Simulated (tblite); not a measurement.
**Run report: C5H8FNO, geometry relaxation**

The run: geometry relaxation of C5H8FNO, SMILES CO[C@H](C)[C@H](F)C#N. Method and program: GFN2-xTB geometry optimisation, gas phase (tblite 0.8.0).

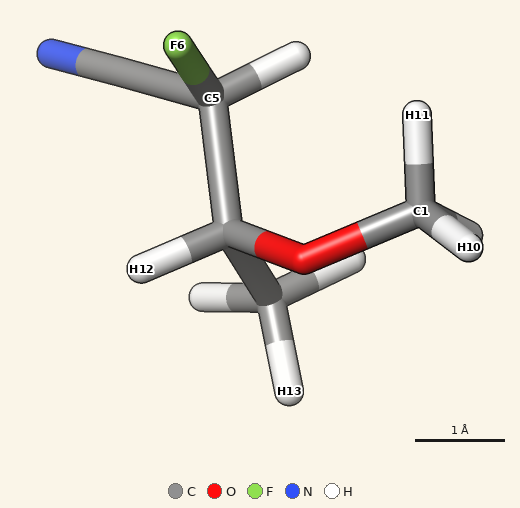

**Figure 1.** The structure as given in the input (stick view, seen at a tilt; atoms are numbered from 1 in the order of the input). Bond lengths as drawn: C–C 1.47 to 1.54 Å, C–F 1.36 Å, C–H 1.08 to 1.10 Å, C–N 1.16 Å and C–O 1.42 to 1.43 Å.

### The input
```
{"job": {"xc": "GFN2-xTB", "basis": "xTB", "kind": "relax"}, "charge": 0, "multiplicity": 1}
C      1.714300    -1.194800     0.257300
O      0.548800    -1.098400     1.073200
C     -0.449500    -0.163500     0.682800
C     -1.189800    -0.678400    -0.567300
C      0.058000     1.278800     0.516600
F      0.716800     1.645900     1.644800
C     -1.036000     2.239200     0.288200
N     -1.903200     2.980200     0.092900
H      1.446400    -1.423000    -0.776100
H      2.325400    -2.007600     0.641400
H      2.288600    -0.272300     0.306900
H     -1.180800    -0.169400     1.510900
H     -1.441100    -1.744700    -0.426800
H     -2.113400    -0.137100    -0.743300
H     -0.570500    -0.592900    -1.454000
H      0.778300     1.347000    -0.298300
```

The first line tells a small driver script what to run in tblite; the rest is the geometry in Å.

Run on 1 CPU thread, shared host.

Run as:
```bash
OMP_NUM_THREADS=1 python <driver script> task.json out
```

### The program's output
```
step      E/eV     max force
  0    -719.57244    2.028
  1    -719.53945    5.579
  2    -719.63241    0.341
  3    -719.63997    0.287
  4    -719.65610    0.191
  5    -719.65994    0.164
  6    -719.66308    0.078
  7    -719.66442    0.087
  8    -719.66589    0.083
  9    -719.66683    0.068
 10    -719.66762    0.070
 11    -719.66847    0.080
 12    -719.66961    0.090
 13    -719.67071    0.092
 14    -719.67152    0.064
 15    -719.67210    0.063
 16    -719.67263    0.056
 17    -719.67318    0.056
 18    -719.67363    0.050
 19    -719.67398    0.043
 20    -719.67433    0.044
 21    -719.67477    0.052
 22    -719.67518    0.052
 23    -719.67547    0.042
 24    -719.67562    0.027
 25    -719.67562    0.027
 26    -719.67568    0.025
 27    -719.67573    0.130
 28    -719.67579    0.078
 29    -719.67584    0.024
 30    -719.67587    0.016
 31    -719.67592    0.035
 32    -719.67595    0.030
 33    -719.67599    0.013
 34    -719.67602    0.027
 35    -719.67607    0.038
 36    -719.67611    0.031
 37    -719.67614    0.015
 38    -719.67617    0.013
 39    -719.67619    0.022
 40    -719.67621    0.020
 41    -719.67622    0.009
 42    -719.67624    0.010
 43    -719.67625    0.016
 44    -719.67628    0.018
 45    -719.67630    0.015
 46    -719.67632    0.010
 47    -719.67634    0.012
 48    -719.67636    0.014
 49    -719.67638    0.013
 50    -719.67640    0.013
 51    -719.67643    0.016
 52    -719.67645    0.020
 53    -719.67648    0.016
 54    -719.67651    0.014
 55    -719.67653    0.009
 56    -719.67655    0.015
 57    -719.67656    0.017
 58    -719.67658    0.011
 59    -719.67660    0.010
 60    -719.67661    0.011
 61    -719.67662    0.012
 62    -719.67663    0.012
 63    -719.67666    0.013
 64    -719.67668    0.015
 65    -719.67672    0.017
 66    -719.67675    0.015
 67    -719.67680    0.020
 68    -719.67684    0.018
 69    -719.67688    0.016
 70    -719.67692    0.020
 71    -719.67695    0.018
 72    -719.67697    0.012
 73    -719.67700    0.013
 74    -719.67702    0.013
 75    -719.67706    0.016
 76    -719.67710    0.017
 77    -719.67714    0.014
 78    -719.67717    0.012
 79    -719.67719    0.012
 80    -719.67721    0.012
 81    -719.67723    0.015
 82    -719.67726    0.014
 83    -719.67730    0.018
 84    -719.67733    0.016
 85    -719.67736    0.014
 86    -719.67738    0.009
 87    -719.67739    0.008
 88    -719.67740    0.008
 89    -719.67742    0.010
 90    -719.67743    0.008
 91    -719.67744    0.012
 92    -719.67744    0.027
 93    -719.67745    0.009
 94    -719.67746    0.007
 95    -719.67746    0.004
 96    -719.67747    0.005
 97    -719.67747    0.008
 98    -719.67748    0.007
 99    -719.67749    0.006
100    -719.67749    0.007
101    -719.67750    0.007
102    -719.67750    0.006
103    -719.67751    0.005
104    -719.67751    0.004
105    -719.67752    0.005
106    -719.67752    0.004
```

### Trajectory as extended XYZ (Å, eV, eV/Å), 12 frames, from step=0 to step=106
```
16
Properties=species:S:1:pos:R:3:forces:R:3 step=0 energy=-719.57244
C     1.7143   -1.1948    0.2573   -0.5440   0.1190   0.0840
O     0.5488   -1.0984    1.0732    0.1850   0.3680   0.0500
C    -0.4495   -0.1635    0.6828   -0.5440  -0.9330  -0.1770
C    -1.1898   -0.6784   -0.5673   -0.0560  -0.2600   0.0180
C     0.0580    1.2788    0.5166   -0.6120   0.2610  -0.2510
F     0.7168    1.6459    1.6448    0.3960   0.2320   0.6330
C    -1.0360    2.2392    0.2882   -1.1470   0.6380  -0.4410
N    -1.9032    2.9802    0.0929    1.5330  -1.2720   0.3810
H     1.4464   -1.4230   -0.7761    0.0520   0.0270  -0.1040
H     2.3254   -2.0076    0.6414   -0.1730  -0.0080   0.1840
H     2.2886   -0.2723    0.3069    0.1850   0.1130  -0.0550
H    -1.1808   -0.1694    1.5109    0.3550  -0.0580   0.0170
H    -1.4411   -1.7447   -0.4268    0.1710   0.5230   0.0320
H    -2.1134   -0.1371   -0.7433   -0.0010   0.1250   0.0770
H    -0.5705   -0.5929   -1.4540    0.0620   0.0380  -0.0970
H     0.7783    1.3470   -0.2983    0.1370   0.0880  -0.3520
16
Properties=species:S:1:pos:R:3:forces:R:3 step=9 energy=-719.66683
C     1.6983   -1.1737    0.2589    0.0080  -0.0140   0.0160
O     0.5629   -1.0647    1.0871   -0.0050   0.0280   0.0600
C    -0.4581   -0.1894    0.6803   -0.0250  -0.0410  -0.0360
C    -1.1885   -0.6731   -0.5747   -0.0290   0.0070  -0.0580
C     0.0517    1.2649    0.5085    0.0220  -0.0240   0.0270
F     0.7195    1.6468    1.6534    0.0330   0.0190  -0.0100
C    -1.0385    2.1901    0.2731   -0.0170   0.0330  -0.0220
N    -1.8769    2.9454    0.0995   -0.0580  -0.0310  -0.0170
H     1.4376   -1.4093   -0.7770    0.0020  -0.0070  -0.0020
H     2.2709   -1.9980    0.6784    0.0430   0.0010  -0.0190
H     2.3110   -0.2660    0.2868    0.0150  -0.0300   0.0020
H    -1.1526   -0.1992    1.5299    0.0110   0.0060   0.0060
H    -1.4401   -1.7223   -0.4373   -0.0170   0.0080  -0.0180
H    -2.1050   -0.1109   -0.7314    0.0180   0.0430   0.0390
H    -0.5714   -0.5795   -1.4664    0.0120   0.0400   0.0250
H     0.7717    1.3477   -0.3202   -0.0130  -0.0380   0.0070
16
Properties=species:S:1:pos:R:3:forces:R:3 step=19 energy=-719.67398
C     1.7042   -1.1789    0.2675   -0.0080  -0.0170   0.0040
O     0.5740   -1.0570    1.1044   -0.0060  -0.0420  -0.0070
C    -0.4547   -0.1941    0.6913    0.0150  -0.0110  -0.0070
C    -1.1861   -0.6518   -0.5735   -0.0130  -0.0090  -0.0120
C     0.0525    1.2603    0.5083   -0.0050   0.0010   0.0030
F     0.7344    1.6577    1.6375    0.0140   0.0250  -0.0070
C    -1.0484    2.1726    0.2652   -0.0090  -0.0020  -0.0010
N    -1.9132    2.8951    0.0809   -0.0170  -0.0120  -0.0070
H     1.4301   -1.4187   -0.7638    0.0100   0.0150  -0.0080
H     2.2816   -2.0047    0.6781   -0.0130  -0.0110   0.0230
H     2.3284   -0.2788    0.2875   -0.0250  -0.0020  -0.0110
H    -1.1527   -0.2081    1.5385    0.0380   0.0110  -0.0050
H    -1.4592   -1.6984   -0.4723    0.0090  -0.0270   0.0300
H    -2.0917   -0.0678   -0.7077   -0.0140   0.0330  -0.0050
H    -0.5682   -0.5392   -1.4614    0.0230   0.0290  -0.0060
H     0.7614    1.3207   -0.3315    0.0020   0.0210   0.0160
16
Properties=species:S:1:pos:R:3:forces:R:3 step=28 energy=-719.67579
C     1.7032   -1.1880    0.2680   -0.0010   0.0000  -0.0020
O     0.5701   -1.0692    1.1004    0.0110  -0.0090   0.0020
C    -0.4500   -0.1939    0.6935    0.0160   0.0040   0.0080
C    -1.1850   -0.6422   -0.5723   -0.0060   0.0000  -0.0020
C     0.0557    1.2614    0.5089   -0.0100   0.0130  -0.0030
F     0.7397    1.6716    1.6319   -0.0020   0.0000   0.0040
C    -1.0560    2.1619    0.2638    0.0640  -0.0440   0.0100
N    -1.9289    2.8721    0.0730   -0.0630   0.0330  -0.0090
H     1.4350   -1.4248   -0.7658    0.0040  -0.0060   0.0010
H     2.2811   -2.0118    0.6824   -0.0140  -0.0010   0.0030
H     2.3212   -0.2841    0.2905    0.0020  -0.0020  -0.0040
H    -1.1431   -0.2060    1.5441    0.0050   0.0090  -0.0060
H    -1.4582   -1.6890   -0.4742    0.0010  -0.0210   0.0070
H    -2.0881   -0.0539   -0.7034   -0.0240   0.0150  -0.0030
H    -0.5650   -0.5224   -1.4578    0.0140   0.0040  -0.0140
H     0.7605    1.3274   -0.3337    0.0040   0.0040   0.0080
16
Properties=species:S:1:pos:R:3:forces:R:3 step=38 energy=-719.67617
C     1.7036   -1.1909    0.2666   -0.0050  -0.0040  -0.0020
O     0.5704   -1.0669    1.0977    0.0040  -0.0020   0.0100
C    -0.4479   -0.1899    0.6908    0.0030  -0.0010   0.0070
C    -1.1858   -0.6406   -0.5729    0.0040   0.0030  -0.0020
C     0.0584    1.2655    0.5091    0.0020   0.0030   0.0000
F     0.7362    1.6735    1.6368   -0.0010   0.0030   0.0010
C    -1.0561    2.1612    0.2631   -0.0100   0.0060  -0.0050
N    -1.9381    2.8615    0.0745    0.0010  -0.0030  -0.0010
H     1.4367   -1.4308   -0.7668   -0.0040  -0.0040  -0.0040
H     2.2755   -2.0164    0.6858    0.0060   0.0060  -0.0030
H     2.3245   -0.2887    0.2859    0.0010  -0.0110   0.0030
H    -1.1398   -0.1986    1.5421   -0.0040  -0.0040   0.0040
H    -1.4552   -1.6888   -0.4711    0.0010   0.0030  -0.0020
H    -2.0912   -0.0546   -0.7042   -0.0020   0.0020   0.0040
H    -0.5665   -0.5208   -1.4593    0.0030   0.0000  -0.0090
H     0.7678    1.3343   -0.3290    0.0020   0.0050  -0.0020
16
Properties=species:S:1:pos:R:3:forces:R:3 step=48 energy=-719.67636
C     1.7031   -1.1967    0.2659   -0.0030   0.0010  -0.0030
O     0.5732   -1.0648    1.1002    0.0030   0.0030   0.0090
C    -0.4443   -0.1877    0.6911   -0.0040  -0.0090   0.0020
C    -1.1823   -0.6379   -0.5732    0.0000   0.0010  -0.0030
C     0.0585    1.2695    0.5105    0.0030  -0.0050   0.0020
F     0.7309    1.6809    1.6401   -0.0010   0.0000   0.0050
C    -1.0597    2.1600    0.2614   -0.0120   0.0060  -0.0030
N    -1.9459    2.8548    0.0717    0.0070  -0.0030  -0.0010
H     1.4302   -1.4397   -0.7650    0.0030  -0.0020  -0.0080
H     2.2758   -2.0218    0.6849   -0.0080   0.0030   0.0030
H     2.3268   -0.2965    0.2803    0.0020  -0.0010  -0.0070
H    -1.1382   -0.1981    1.5408    0.0010   0.0020   0.0070
H    -1.4506   -1.6865   -0.4724    0.0030   0.0050  -0.0010
H    -2.0890   -0.0526   -0.7001    0.0000  -0.0030  -0.0020
H    -0.5667   -0.5162   -1.4621    0.0050   0.0040   0.0050
H     0.7705    1.3421   -0.3251    0.0010  -0.0030  -0.0040
16
Properties=species:S:1:pos:R:3:forces:R:3 step=57 energy=-719.67656
C     1.7011   -1.2031    0.2622   -0.0010   0.0010   0.0000
O     0.5784   -1.0590    1.1041   -0.0010  -0.0040   0.0060
C    -0.4418   -0.1855    0.6951   -0.0030  -0.0080  -0.0030
C    -1.1765   -0.6338   -0.5717   -0.0030  -0.0010  -0.0030
C     0.0560    1.2731    0.5144    0.0060   0.0010   0.0020
F     0.7221    1.6898    1.6455    0.0020   0.0020   0.0090
C    -1.0651    2.1577    0.2584   -0.0100   0.0130   0.0030
N    -1.9534    2.8483    0.0636    0.0020   0.0010  -0.0030
H     1.4207   -1.4535   -0.7649   -0.0020  -0.0050  -0.0010
H     2.2713   -2.0276    0.6857    0.0020   0.0010  -0.0040
H     2.3303   -0.3068    0.2635   -0.0030   0.0050  -0.0020
H    -1.1353   -0.1984    1.5452   -0.0010   0.0000  -0.0010
H    -1.4411   -1.6840   -0.4778    0.0050   0.0020   0.0020
H    -2.0852   -0.0514   -0.6969   -0.0020  -0.0040  -0.0030
H    -0.5593   -0.5038   -1.4585   -0.0020   0.0000   0.0040
H     0.7704    1.3468   -0.3187    0.0090  -0.0030  -0.0050
16
Properties=species:S:1:pos:R:3:forces:R:3 step=67 energy=-719.67680
C     1.6948   -1.2101    0.2557    0.0010   0.0040  -0.0010
O     0.5820   -1.0533    1.1084   -0.0030  -0.0090   0.0040
C    -0.4399   -0.1814    0.6997   -0.0040  -0.0180  -0.0080
C    -1.1688   -0.6308   -0.5703   -0.0070  -0.0030  -0.0040
C     0.0552    1.2790    0.5233    0.0050  -0.0070   0.0000
F     0.7103    1.6986    1.6596   -0.0010  -0.0010   0.0090
C    -1.0661    2.1599    0.2557   -0.0060   0.0030  -0.0040
N    -1.9558    2.8452    0.0492    0.0000   0.0070   0.0000
H     1.4034   -1.4783   -0.7638   -0.0080   0.0010  -0.0020
H     2.2720   -2.0274    0.6837    0.0010   0.0100   0.0110
H     2.3209   -0.3120    0.2351    0.0120   0.0010  -0.0070
H    -1.1350   -0.1989    1.5484    0.0010   0.0060  -0.0040
H    -1.4206   -1.6845   -0.4804    0.0060   0.0020  -0.0040
H    -2.0850   -0.0605   -0.6958    0.0030   0.0040   0.0080
H    -0.5519   -0.4889   -1.4557   -0.0060  -0.0030   0.0070
H     0.7771    1.3523   -0.3035    0.0080   0.0050  -0.0060
16
Properties=species:S:1:pos:R:3:forces:R:3 step=77 energy=-719.67714
C     1.6861   -1.2202    0.2453    0.0040   0.0020   0.0000
O     0.5900   -1.0429    1.1152   -0.0010  -0.0080   0.0030
C    -0.4363   -0.1777    0.7037    0.0000  -0.0120  -0.0020
C    -1.1587   -0.6285   -0.5688   -0.0030   0.0040  -0.0020
C     0.0538    1.2858    0.5357    0.0000  -0.0040   0.0070
F     0.6822    1.7051    1.6871    0.0060   0.0080   0.0070
C    -1.0660    2.1623    0.2481    0.0040  -0.0020  -0.0070
N    -1.9534    2.8455    0.0258   -0.0090   0.0100  -0.0020
H     1.3726   -1.5228   -0.7578    0.0060  -0.0090  -0.0030
H     2.2782   -2.0185    0.6882   -0.0010   0.0020   0.0050
H     2.3067   -0.3205    0.1798    0.0070   0.0060  -0.0020
H    -1.1340   -0.1979    1.5503    0.0050  -0.0030  -0.0010
H    -1.3886   -1.6884   -0.4908   -0.0010   0.0090   0.0010
H    -2.0862   -0.0745   -0.6835   -0.0010  -0.0010  -0.0040
H    -0.5470   -0.4638   -1.4538   -0.0110   0.0010   0.0000
H     0.7930    1.3659   -0.2754   -0.0040  -0.0020   0.0000
16
Properties=species:S:1:pos:R:3:forces:R:3 step=86 energy=-719.67738
C     1.6857   -1.2259    0.2395   -0.0020  -0.0020   0.0030
O     0.5953   -1.0395    1.1143   -0.0050  -0.0050   0.0050
C    -0.4348   -0.1773    0.7053    0.0010  -0.0050  -0.0040
C    -1.1575   -0.6250   -0.5686   -0.0010   0.0020   0.0010
C     0.0512    1.2884    0.5444    0.0010  -0.0020   0.0010
F     0.6644    1.7103    1.7034    0.0030  -0.0010   0.0060
C    -1.0651    2.1647    0.2427    0.0020  -0.0050  -0.0040
N    -1.9477    2.8510    0.0106   -0.0080   0.0040  -0.0030
H     1.3666   -1.5559   -0.7532    0.0050  -0.0030  -0.0050
H     2.2876   -2.0081    0.6977    0.0030   0.0000  -0.0020
H     2.2991   -0.3234    0.1469   -0.0040   0.0040  -0.0020
H    -1.1314   -0.2043    1.5527    0.0020   0.0020  -0.0060
H    -1.3763   -1.6876   -0.4978   -0.0020   0.0020   0.0010
H    -2.0917   -0.0807   -0.6754    0.0000   0.0030   0.0030
H    -0.5534   -0.4472   -1.4562    0.0040   0.0020   0.0080
H     0.8004    1.3693   -0.2571   -0.0010   0.0040  -0.0050
16
Properties=species:S:1:pos:R:3:forces:R:3 step=96 energy=-719.67747
C     1.6848   -1.2290    0.2369   -0.0040   0.0010   0.0030
O     0.5962   -1.0410    1.1138   -0.0030   0.0010   0.0020
C    -0.4339   -0.1777    0.7065    0.0020   0.0050   0.0000
C    -1.1566   -0.6228   -0.5677    0.0000   0.0010   0.0020
C     0.0506    1.2890    0.5478    0.0010   0.0020   0.0010
F     0.6579    1.7115    1.7097    0.0010  -0.0010   0.0010
C    -1.0653    2.1641    0.2401    0.0000  -0.0040   0.0000
N    -1.9465    2.8505    0.0025    0.0000  -0.0030   0.0000
H     1.3652   -1.5702   -0.7521   -0.0010   0.0020   0.0000
H     2.2928   -2.0036    0.7001    0.0020   0.0030   0.0000
H     2.2921   -0.3235    0.1341    0.0000   0.0000  -0.0030
H    -1.1304   -0.2051    1.5539    0.0040  -0.0020  -0.0010
H    -1.3726   -1.6861   -0.5002   -0.0030  -0.0010  -0.0020
H    -2.0923   -0.0805   -0.6712    0.0000   0.0030  -0.0030
H    -0.5525   -0.4396   -1.4541   -0.0010  -0.0020   0.0000
H     0.8028    1.3728   -0.2509    0.0000  -0.0030   0.0010
16
Properties=species:S:1:pos:R:3:forces:R:3 step=106 energy=-719.67752
C     1.6828   -1.2317    0.2338   -0.0020   0.0000   0.0000
O     0.5982   -1.0403    1.1149   -0.0010   0.0020   0.0000
C    -0.4325   -0.1774    0.7087    0.0000   0.0040   0.0000
C    -1.1548   -0.6193   -0.5670    0.0000  -0.0010   0.0000
C     0.0512    1.2899    0.5529    0.0000   0.0020   0.0000
F     0.6509    1.7137    1.7183   -0.0020  -0.0010   0.0000
C    -1.0648    2.1621    0.2373    0.0000  -0.0010   0.0010
N    -1.9470    2.8445   -0.0076    0.0010   0.0010   0.0010
H     1.3587   -1.5866   -0.7488    0.0010  -0.0020  -0.0020
H     2.2990   -1.9964    0.7026    0.0000   0.0010  -0.0010
H     2.2835   -0.3238    0.1153    0.0020   0.0000   0.0000
H    -1.1289   -0.2068    1.5559    0.0000  -0.0010  -0.0010
H    -1.3701   -1.6830   -0.5039   -0.0010  -0.0030   0.0020
H    -2.0910   -0.0777   -0.6692    0.0010   0.0030   0.0000
H    -0.5508   -0.4324   -1.4527    0.0010  -0.0020  -0.0010
H     0.8080    1.3743   -0.2413    0.0000  -0.0010   0.0010
```

### Key numbers

| quantity | value |
| --- | --- |
| outcome | converged |
| total energy | −719.6775 eV |
| peak memory | 0.2 GiB |

Timing: the GFN2-xTB geometry optimisation behind this (16 atoms in its input) needed 0.44 s of wall time on one thread of Arm Neoverse V2. The machine was shared with other jobs.
